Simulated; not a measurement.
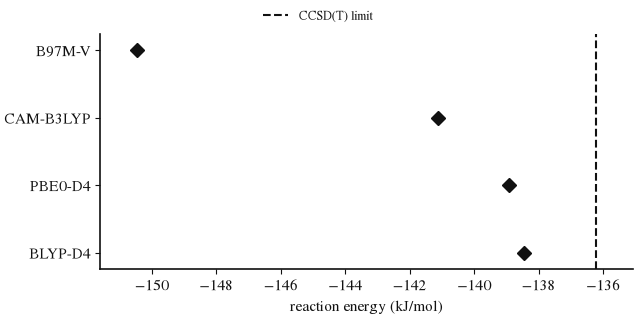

Electronic reaction energy of C₂H₆FIn ([CH3][In]([CH3])[F]) + HCl (Cl) → CH₃ClFIn ([CH3][In]([F])[Cl]) + CH₄ (C) (SMILES in brackets) at several levels (functionals in def2-TZVPP unless a basis is named), isolated molecules at PBE0-D4 triple-zeta geometries, minima by their frequencies, no zero-point or thermal terms. The line is frozen-core CCSD(T) at the basis limit (MP2 extrapolated from triple and quadruple zeta, plus CCSD(T) less MP2 in a smaller set). No dispersion term is added to CAM-B3LYP. Core potentials past Kr.

What do zero-point energy and temperature add?

Answer. Zero-point change 9.9 kJ/mol; at 298.15 K and 1 bar the CCSD(T) limit plus thermal terms gives an enthalpy of reaction of −127.5 and a free energy of −124.5 kJ/mol (harmonic PBE0-D4 modes, ideal gas).

What range do the values span, the line included?

Answer. From −150.5 kJ/mol (B97M-V) to −136.2 kJ/mol (CCSD(T) limit).

Known limits of this run: outer-core shells are correlated without core-valence functions, which makes the correlated values less sure; spin-orbit coupling is left out, and with In it can shift these values.
